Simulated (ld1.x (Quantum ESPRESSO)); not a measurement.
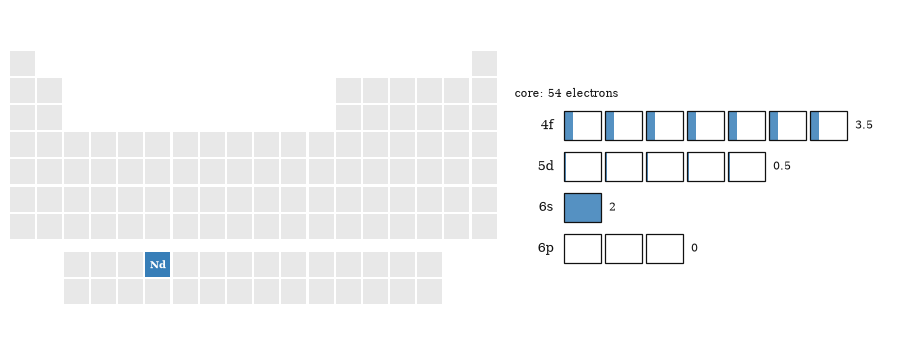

Fig. 1: Left, the place of neodymium in the periodic table; right, the valence shells of the reference configuration: a box for each of the 2l + 1 orbitals, shaded by the share of the shell that is filled, with the electron count at the right.

**Pseudopotential generation for Nd (part 1 of 2)**

System: neodymium (Nd, Z = 60), core [Xe], reference valence 4f3.5 5d0.5 6s2 6p0, valence charge 6.
Method: TM potential, PBE, fully relativistic, made with ld1.x (Quantum ESPRESSO) 7.5.

**The input**
```
 &input
   title='Nd', zed=60., rel=2, dft='PBE', iswitch=3,
   config='[Xe] 4f3.5 5d0.5 6s2 6p0', rel_dist='average',
   nld=7, rlderiv=3.70, eminld=-2.0, emaxld=5.0, deld=0.02
 /
 &inputp
   pseudotype=2, tm=.true., lloc=-1, rcloc=2.10,
   nlcc=.true., rcore=0.75,
   file_pseudopw='Nd.UPF', file_wfcaegen='ae.wfc', file_wfcncgen='nc.wfc', file_beta='beta', file_chi='chi'
 /
4
6S  1  0   2.00   0.00  3.40  3.40  0.0
6P  2  1   0.00   0.00  3.15  3.15  0.0
5D  3  2   0.50   0.00  2.30  2.30  0.0
4F  4  3   3.50   0.00  1.05  1.05  0.0
 &test
   configts(1)='4f3.5 5d0.5 6s2 6p0'
 /
```

**Input of the test run**
```
 &input
   title='Nd', zed=60., rel=2, dft='PBE', iswitch=2,
   config='[Xe] 4f3.5 5d0.5 6s2 6p0', rel_dist='average'
 /
 &test
   file_pseudo='Nd.UPF', nconf=8,
   configts(1)='4f3.5 5d0.5 6s2 6p0',
   configts(2)='4f4 5d0 6s2 6p0',
   configts(3)='4f4 5d0 6s1 6p0',
   configts(4)='4f4 5d0 6s0 6p0',
   configts(5)='4f3 5d1 6s2 6p0',
   configts(6)='4f4 5d0.5 6s1.5 6p0',
   configts(7)='4f4 5d1 6s0 6p0',
   configts(8)='4f2 5d0 6s0 6p0'
 /
```

Launched with:
```bash
ld1.x < Nd.in > Nd.out
```

**The program's output**
```
     Program LD1 v.7.5
     --------------------------- All-electron run ----------------------------

     Nd
     dirac relativistic calculation

     atomic number is 60.00
     dft =PBE   lsd =0 sic =0 latt =0  beta=0.20 tr2=1.0E-14
     Exchange-correlation= PBE
                           (   1   4   3   4   0   0   0)
     mesh =1257 r(mesh) = 100.04854 a.u. xmin = -7.00 dx = 0.01250
     1 Ry =  13.60569312 eV, c = 137.03599908

     n l j   nl                  e(Ry)          e(Ha)          e(eV)
     Spin orbit split results
     1 0 0.5 1S 1( 2.00)     -3187.3496     -1593.6748    -43366.1012
     2 0 0.5 2S 1( 2.00)      -515.4873      -257.7437     -7013.5624
     2 1 0.5 2P 1( 2.00)      -487.6576      -243.8288     -6634.9197
     2 1 1.5 2P 1( 4.00)      -449.4340      -224.7170     -6114.8607
     3 0 0.5 3S 1( 2.00)      -112.0414       -56.0207     -1524.4008
     3 1 0.5 3P 1( 2.00)      -100.1651       -50.0826     -1362.8162
     3 1 1.5 3P 1( 4.00)       -92.5352       -46.2676     -1259.0054
     4 0 0.5 4S 1( 2.00)       -22.4695       -11.2348      -305.7133
     4 1 0.5 4P 1( 2.00)       -17.9862        -8.9931      -244.7146
     4 1 1.5 4P 1( 4.00)       -16.3279        -8.1640      -222.1531
     3 2 1.5 3D 1( 4.00)       -71.8679       -35.9339      -977.8123
     3 2 2.5 3D 1( 6.00)       -70.2190       -35.1095      -955.3777
     5 0 0.5 5S 1( 2.00)        -3.0858        -1.5429       -41.9843
     5 1 0.5 5P 1( 2.00)        -1.8768        -0.9384       -25.5357
     5 1 1.5 5P 1( 4.00)        -1.6474        -0.8237       -22.4135
     4 2 1.5 4D 1( 4.00)        -8.9608        -4.4804      -121.9182
     4 2 2.5 4D 1( 6.00)        -8.6671        -4.3335      -117.9219
     4 3 2.5 4F 1( 1.50)        -0.3231        -0.1616        -4.3965
     4 3 3.5 4F 1( 2.00)        -0.2916        -0.1458        -3.9677
     5 2 1.5 5D 1( 0.20)        -0.1860        -0.0930        -2.5309
     5 2 2.5 5D 1( 0.30)        -0.1716        -0.0858        -2.3347
     6 0 0.5 6S 1( 2.00)        -0.2720        -0.1360        -3.7005
     6 1 0.5 6P 1( 0.00)        -0.1050        -0.0525        -1.4290
     6 1 1.5 6P 1( 0.00)        -0.0915        -0.0457        -1.2447
     Averaged results
     1 0     1S 1( 2.00)     -3187.3496     -1593.6748    -43366.1012
     2 0     2S 1( 2.00)      -515.4873      -257.7437     -7013.5624
     2 1     2P 1( 6.00)      -462.1752      -231.0876     -6288.2137
     3 0     3S 1( 2.00)      -112.0414       -56.0207     -1524.4008
     3 1     3P 1( 6.00)       -95.0785       -47.5393     -1293.6090
     4 0     4S 1( 2.00)       -22.4695       -11.2348      -305.7133
     4 1     4P 1( 6.00)       -16.8807        -8.4403      -229.6736
     3 2     3D 1(10.00)       -70.8785       -35.4393      -964.3516
     5 0     5S 1( 2.00)        -3.0858        -1.5429       -41.9843
     5 1     5P 1( 6.00)        -1.7239        -0.8619       -23.4542
     4 2     4D 1(10.00)        -8.7846        -4.3923      -119.5204
     4 3     4F 1( 3.50)        -0.3051        -0.1526        -4.1515
     5 2     5D 1( 0.50)        -0.1774        -0.0887        -2.4132
     6 0     6S 1( 2.00)        -0.2720        -0.1360        -3.7005
     6 1     6P 1( 0.00)        -0.0960        -0.0480        -1.3061

     final scf error:  9.6E-15 reached in  31 iterations

     Etot =  -19259.731376 Ry,   -9629.865688 Ha, -262041.994739 eV

     Ekin =   20772.578244 Ry,   10386.289122 Ha,  282625.324956 eV
     Encl =  -47048.397944 Ry,  -23524.198972 Ha, -640126.064350 eV
     Eh   =    7462.000932 Ry,    3731.000466 Ha,  101525.694767 eV
     Exc  =    -445.912609 Ry,    -222.956304 Ha,   -6066.950112 eV

     normalization and overlap integrals

     s(1S/1S) =  1.000000  <r> =   0.0236  <r2> =    0.0008  r(max) =   0.0151
     s(2S/2S) =  1.000000  <r> =   0.1005  <r2> =    0.0120  r(max) =   0.0857
     s(2P/2P) =  1.000000  <r> =   0.0842  <r2> =    0.0088  r(max) =   0.0651
     s(2P/2P) =  1.000000  <r> =   0.0906  <r2> =    0.0100  r(max) =   0.0702
     s(3S/3S) =  1.000000  <r> =   0.2659  <r2> =    0.0809  r(max) =   0.2449
     s(3P/3P) =  1.000000  <r> =   0.2556  <r2> =    0.0760  r(max) =   0.2301
     s(3P/3P) =  1.000000  <r> =   0.2681  <r2> =    0.0833  r(max) =   0.2419
     s(4S/4S) =  1.000000  <r> =   0.6068  <r2> =    0.4157  r(max) =   0.5659
     s(4P/4P) =  1.000000  <r> =   0.6231  <r2> =    0.4418  r(max) =   0.5730
     s(4P/4P) =  1.000000  <r> =   0.6512  <r2> =    0.4822  r(max) =   0.5949
     s(3D/3D) =  1.000000  <r> =   0.2394  <r2> =    0.0676  r(max) =   0.1956
     s(3D/3D) =  1.000000  <r> =   0.2433  <r2> =    0.0697  r(max) =   0.1980
     s(5S/5S) =  1.000000  <r> =   1.4619  <r2> =    2.4033  r(max) =   1.3076
     s(5P/5P) =  1.000000  <r> =   1.6465  <r2> =    3.0774  r(max) =   1.4451
     s(5P/5P) =  1.000000  <r> =   1.7358  <r2> =    3.4241  r(max) =   1.5003
     s(4D/4D) =  1.000000  <r> =   0.6996  <r2> =    0.5680  r(max) =   0.6100
     s(4D/4D) =  1.000000  <r> =   0.7096  <r2> =    0.5843  r(max) =   0.6254
     s(4F/4F) =  1.000000  <r> =   1.0449  <r2> =    1.4852  r(max) =   0.6575
     s(4F/4F) =  1.000000  <r> =   1.0611  <r2> =    1.5404  r(max) =   0.6575
     s(5D/5D) =  1.000000  <r> =   3.0295  <r2> =   11.2997  r(max) =   2.1290
     s(5D/5D) =  1.000000  <r> =   3.1237  <r2> =   12.0381  r(max) =   2.1829
     s(6S/6S) =  1.000000  <r> =   4.3218  <r2> =   21.1876  r(max) =   3.6901
     s(6P/6P) =  1.000000  <r> =   5.7435  <r2> =   37.9040  r(max) =   4.7382
     s(6P/6P) =  1.000000  <r> =   6.0622  <r2> =   42.2270  r(max) =   4.9811

     ------------------------ End of All-electron run ------------------------

     --------------------- Generating NC pseudopotential ---------------------

      Generating local potential from pseudized AE potential:
      Matching radius rcloc =   2.1000

      Local pseudo, rcloc= 2.076 Estimated cut-off energy=     5.82 Ry

      Computing core charge for nlcc:

       r > 0.75 : true rho core
       r < 0.75 : rho core = a sin(br)/r    a=  57.68  b=   3.30

      Integrated core pseudo-charge :  27.18

     Fully relativistic calculation: |psi|^2

     Wfc 6S LC norm =  0.99997493 SC norm =  0.00002363 missing  0.00000143

     Wfc 6P LC norm =  0.99998649 SC norm =  0.00001330 missing  0.00000021

     Wfc 6P LC norm =  0.99998779 SC norm =  0.00001021 missing  0.00000199

     Wfc 5D LC norm =  0.99994330 SC norm =  0.00005668 missing  0.00000002

     Wfc 5D LC norm =  0.99994653 SC norm =  0.00005135 missing  0.00000212

     Wfc 4F LC norm =  0.99961061 SC norm =  0.00038939 missing  0.00000000

     Wfc 4F LC norm =  0.99961779 SC norm =  0.00038212 missing  0.00000008

      Wfc   6S  rcut= 3.423  Using Troullier-Martins method

      Wfc   6P  rcut= 3.176  Using Troullier-Martins method

      Wfc   6P  rcut= 3.176  Using Troullier-Martins method

      Wfc   5D  rcut= 2.295  Using Troullier-Martins method

      Wfc   5D  rcut= 2.295  Using Troullier-Martins method

      Wfc   4F  rcut= 1.057  Using Troullier-Martins method

      Wfc   4F  rcut= 1.057  Using Troullier-Martins method

     ------------------- End of pseudopotential generation -------------------

     --------------------------- All-electron run ----------------------------

     Nd
     dirac relativistic calculation

     atomic number is 60.00
     dft =PBE   lsd =0 sic =0 latt =0  beta=0.20 tr2=1.0E-14
     Exchange-correlation= PBE
                           (   1   4   3   4   0   0   0)
     mesh =1257 r(mesh) = 100.04854 a.u. xmin = -7.00 dx = 0.01250
     1 Ry =  13.60569312 eV, c = 137.03599908

     n l j   nl                  e(Ry)          e(Ha)          e(eV)
     Spin orbit split results
     1 0 0.5 1S 1( 2.00)     -3187.3496     -1593.6748    -43366.1012
     2 0 0.5 2S 1( 2.00)      -515.4873      -257.7437     -7013.5624
     2 1 0.5 2P 1( 2.00)      -487.6576      -243.8288     -6634.9197
     2 1 1.5 2P 1( 4.00)      -449.4340      -224.7170     -6114.8607
     3 0 0.5 3S 1( 2.00)      -112.0414       -56.0207     -1524.4008
     3 1 0.5 3P 1( 2.00)      -100.1651       -50.0826     -1362.8162
     3 1 1.5 3P 1( 4.00)       -92.5352       -46.2676     -1259.0054
     4 0 0.5 4S 1( 2.00)       -22.4695       -11.2348      -305.7133
     4 1 0.5 4P 1( 2.00)       -17.9862        -8.9931      -244.7146
     4 1 1.5 4P 1( 4.00)       -16.3279        -8.1640      -222.1531
     3 2 1.5 3D 1( 4.00)       -71.8679       -35.9339      -977.8123
     3 2 2.5 3D 1( 6.00)       -70.2190       -35.1095      -955.3777
     5 0 0.5 5S 1( 2.00)        -3.0858        -1.5429       -41.9843
     5 1 0.5 5P 1( 2.00)        -1.8768        -0.9384       -25.5357
     5 1 1.5 5P 1( 4.00)        -1.6474        -0.8237       -22.4135
     4 2 1.5 4D 1( 4.00)        -8.9608        -4.4804      -121.9182
     4 2 2.5 4D 1( 6.00)        -8.6671        -4.3335      -117.9219
     4 3 2.5 4F 1( 1.50)        -0.3231        -0.1616        -4.3965
     4 3 3.5 4F 1( 2.00)        -0.2916        -0.1458        -3.9677
     5 2 1.5 5D 1( 0.20)        -0.1860        -0.0930        -2.5309
     5 2 2.5 5D 1( 0.30)        -0.1716        -0.0858        -2.3347
     6 0 0.5 6S 1( 2.00)        -0.2720        -0.1360        -3.7005
     6 1 0.5 6P 1( 0.00)        -0.1050        -0.0525        -1.4290
     6 1 1.5 6P 1( 0.00)        -0.0915        -0.0457        -1.2447
     Averaged results
     1 0     1S 1( 2.00)     -3187.3496     -1593.6748    -43366.1012
     2 0     2S 1( 2.00)      -515.4873      -257.7437     -7013.5624
     2 1     2P 1( 6.00)      -462.1752      -231.0876     -6288.2137
     3 0     3S 1( 2.00)      -112.0414       -56.0207     -1524.4008
     3 1     3P 1( 6.00)       -95.0785       -47.5393     -1293.6090
     4 0     4S 1( 2.00)       -22.4695       -11.2348      -305.7133
     4 1     4P 1( 6.00)       -16.8807        -8.4403      -229.6736
     3 2     3D 1(10.00)       -70.8785       -35.4393      -964.3516
     5 0     5S 1( 2.00)        -3.0858        -1.5429       -41.9843
     5 1     5P 1( 6.00)        -1.7239        -0.8619       -23.4542
     4 2     4D 1(10.00)        -8.7846        -4.3923      -119.5204
     4 3     4F 1( 3.50)        -0.3051        -0.1526        -4.1515
     5 2     5D 1( 0.50)        -0.1774        -0.0887        -2.4132
     6 0     6S 1( 2.00)        -0.2720        -0.1360        -3.7005
     6 1     6P 1( 0.00)        -0.0960        -0.0480        -1.3061

     final scf error:  9.6E-15 reached in  31 iterations

     Etot =  -19259.731376 Ry,   -9629.865688 Ha, -262041.994739 eV

     Ekin =   20772.578244 Ry,   10386.289122 Ha,  282625.324956 eV
     Encl =  -47048.397944 Ry,  -23524.198972 Ha, -640126.064350 eV
     Eh   =    7462.000932 Ry,    3731.000466 Ha,  101525.694767 eV
     Exc  =    -445.912609 Ry,    -222.956304 Ha,   -6066.950112 eV

     normalization and overlap integrals

     s(1S/1S) =  1.000000  <r> =   0.0236  <r2> =    0.0008  r(max) =   0.0151
     s(2S/2S) =  1.000000  <r> =   0.1005  <r2> =    0.0120  r(max) =   0.0857
     s(2P/2P) =  1.000000  <r> =   0.0842  <r2> =    0.0088  r(max) =   0.0651
     s(2P/2P) =  1.000000  <r> =   0.0906  <r2> =    0.0100  r(max) =   0.0702
     s(3S/3S) =  1.000000  <r> =   0.2659  <r2> =    0.0809  r(max) =   0.2449
     s(3P/3P) =  1.000000  <r> =   0.2556  <r2> =    0.0760  r(max) =   0.2301
     s(3P/3P) =  1.000000  <r> =   0.2681  <r2> =    0.0833  r(max) =   0.2419
     s(4S/4S) =  1.000000  <r> =   0.6068  <r2> =    0.4157  r(max) =   0.5659
     s(4P/4P) =  1.000000  <r> =   0.6231  <r2> =    0.4418  r(max) =   0.5730
     s(4P/4P) =  1.000000  <r> =   0.6512  <r2> =    0.4822  r(max) =   0.5949
     s(3D/3D) =  1.000000  <r> =   0.2394  <r2> =    0.0676  r(max) =   0.1956
     s(3D/3D) =  1.000000  <r> =   0.2433  <r2> =    0.0697  r(max) =   0.1980
     s(5S/5S) =  1.000000  <r> =   1.4619  <r2> =    2.4033  r(max) =   1.3076
     s(5P/5P) =  1.000000  <r> =   1.6465  <r2> =    3.0774  r(max) =   1.4451
     s(5P/5P) =  1.000000  <r> =   1.7358  <r2> =    3.4241  r(max) =   1.5003
     s(4D/4D) =  1.000000  <r> =   0.6996  <r2> =    0.5680  r(max) =   0.6100
     s(4D/4D) =  1.000000  <r> =   0.7096  <r2> =    0.5843  r(max) =   0.6254
     s(4F/4F) =  1.000000  <r> =   1.0449  <r2> =    1.4852  r(max) =   0.6575
     s(4F/4F) =  1.000000  <r> =   1.0611  <r2> =    1.5404  r(max) =   0.6575
     s(5D/5D) =  1.000000  <r> =   3.0295  <r2> =   11.2997  r(max) =   2.1290
     s(5D/5D) =  1.000000  <r> =   3.1237  <r2> =   12.0381  r(max) =   2.1829
     s(6S/6S) =  1.000000  <r> =   4.3218  <r2> =   21.1876  r(max) =   3.6901
     s(6P/6P) =  1.000000  <r> =   5.7435  <r2> =   37.9040  r(max) =   4.7382
     s(6P/6P) =  1.000000  <r> =   6.0622  <r2> =   42.2270  r(max) =   4.9811

     ------------------------ End of All-electron run ------------------------

     Computing logarithmic derivative in   3.71331
     Computing logarithmic derivative in   3.71331
     Computing the partial wave expansion
     R is outside the sphere for l=    0 j= 0.50
     R is outside the sphere for l=    1 j= 0.50
     R is outside the sphere for l=    1 j= 1.50
     R is outside the sphere for l=    2 j= 1.50
     R is outside the sphere for l=    2 j= 2.50
     R is outside the sphere for l=    3 j= 2.50
     R is outside the sphere for l=    3 j= 3.50

     ---------------------- Testing the pseudopotential ----------------------

     Nd
     dirac relativistic calculation

     atomic number is 60.00   valence charge is  6.00
     dft =PBE   lsd =0 sic =0 latt =0  beta=0.20 tr2=1.0E-14
     mesh =1257 r(mesh) = 100.04854 xmin = -7.00 dx = 0.01250

     n l  j  nl             e AE (Ry)       e PS (Ry)    De AE-PS (Ry)
     4 3 2.5 4F   1( 1.50)       -0.32314       -0.32289       -0.00025
     4 3 3.5 4F   1( 2.00)       -0.29162       -0.29163        0.00001
     3 2 1.5 5D   1( 0.20)       -0.18602       -0.18601       -0.00001
     3 2 2.5 5D   1( 0.30)       -0.17159       -0.17160        0.00000
     1 0 0.5 6S   1( 2.00)       -0.27198       -0.27198        0.00000
     2 1 0.5 6P   1( 0.00)       -0.10503       -0.10503       -0.00000
     2 1 1.5 6P   1( 0.00)       -0.09148       -0.09148       -0.00000

     eps = 2.9E-15  iter =  9

     Etot =  -19259.731376 Ry,   -9629.865688 Ha, -262041.994739 eV
     Etotps =   -81.114089 Ry,     -40.557045 Ha,   -1103.613410 eV

     Ekin =      89.312861 Ry,      44.656431 Ha,    1215.163384 eV
     Encl =     -54.682909 Ry,     -27.341455 Ha,    -743.998880 eV
     Ehrt =      17.229511 Ry,       8.614756 Ha,     234.419445 eV
     Ecxc =     -72.928622 Ry,     -36.464311 Ha,    -992.244447 eV
     (Ecc =     -62.522874 Ry,     -31.261437 Ha,    -850.667034 eV)
     Epseu=     -60.044932 Ry,     -30.022466 Ha,    -816.952912 eV

     ---------------------- End of pseudopotential test ----------------------
```

**Output of the test run (extracts)**
```
     ---------------------- Testing the pseudopotential ----------------------

     Nd
     dirac relativistic calculation

     atomic number is 60.00   valence charge is  6.00
     dft =PBE   lsd =0 sic =0 latt =0  beta=0.20 tr2=1.0E-14
     mesh =1257 r(mesh) = 100.04854 xmin = -7.00 dx = 0.01250

     n l  j  nl             e AE (Ry)       e PS (Ry)    De AE-PS (Ry)
     4 3 2.5 4F   1( 1.50)       -0.32314       -0.32289       -0.00025
     4 3 3.5 4F   1( 2.00)       -0.29162       -0.29163        0.00001
     3 2 1.5 5D   1( 0.20)       -0.18602       -0.18601       -0.00001
     3 2 2.5 5D   1( 0.30)       -0.17159       -0.17160        0.00000
     1 0 0.5 6S   1( 2.00)       -0.27198       -0.27198        0.00000
     2 1 0.5 6P   1( 0.00)       -0.10503       -0.10503       -0.00000
     2 1 1.5 6P   1( 0.00)       -0.09148       -0.09148       -0.00000

     eps = 1.8E-15  iter =  9

     Etot =  -19259.731376 Ry,   -9629.865688 Ha, -262041.994738 eV
     Etotps =   -81.114089 Ry,     -40.557045 Ha,   -1103.613408 eV

     Ekin =      89.312861 Ry,      44.656431 Ha,    1215.163384 eV
     Encl =     -54.682909 Ry,     -27.341454 Ha,    -743.998877 eV
     Ehrt =      17.229511 Ry,       8.614756 Ha,     234.419443 eV
     Ecxc =     -72.928622 Ry,     -36.464311 Ha,    -992.244447 eV
     (Ecc =     -62.522874 Ry,     -31.261437 Ha,    -850.667034 eV)
     Epseu=     -60.044932 Ry,     -30.022466 Ha,    -816.952912 eV

     ---------------------- End of pseudopotential test ----------------------

     ---------------------- Testing the pseudopotential ----------------------

     Nd
     dirac relativistic calculation

     atomic number is 60.00   valence charge is  6.00
     dft =PBE   lsd =0 sic =0 latt =0  beta=0.20 tr2=1.0E-14
     mesh =1257 r(mesh) = 100.04854 xmin = -7.00 dx = 0.01250

     n l  j  nl             e AE (Ry)       e PS (Ry)    De AE-PS (Ry)
     4 3 2.5 4F   1( 1.71)       -0.14548       -0.09574       -0.04974  !
     4 3 3.5 4F   1( 2.29)       -0.11589       -0.06721       -0.04868  !
     3 2 1.5 5D   1( 0.00)       -0.14841       -0.14369       -0.00472
     3 2 2.5 5D   1( 0.00)       -0.13613       -0.13188       -0.00425
     1 0 0.5 6S   1( 2.00)       -0.25740       -0.26032        0.00292
     2 1 0.5 6P   1( 0.00)       -0.09939       -0.09969        0.00030
     2 1 1.5 6P   1( 0.00)       -0.08696       -0.08596       -0.00100

     eps = 9.4E-15  iter = 14

     Etot =  -19259.758999 Ry,   -9629.879499 Ha, -262042.370558 eV
     Etotps =   -81.128699 Ry,     -40.564350 Ha,   -1103.812184 eV
     dEtot_ae =      -0.027622 Ry
     dEtot_ps =      -0.014610 Ry,   Delta E=      -0.013012 Ry

     Ekin =      94.728115 Ry,      47.364058 Ha,    1288.841663 eV
     Encl =     -56.640356 Ry,     -28.320178 Ha,    -770.631303 eV
     Ehrt =      18.111480 Ry,       9.055740 Ha,     246.419240 eV
     Ecxc =     -73.404695 Ry,     -36.702347 Ha,    -998.721750 eV
     (Ecc =     -62.522874 Ry,     -31.261437 Ha,    -850.667034 eV)
     Epseu=     -63.923244 Ry,     -31.961622 Ha,    -869.720035 eV

     ---------------------- End of pseudopotential test ----------------------
```

(Continued in part 2.) Outcome of the run: generated, with a ghost state.

Timing: the run behind this took 3 s on one thread (processor not recorded).
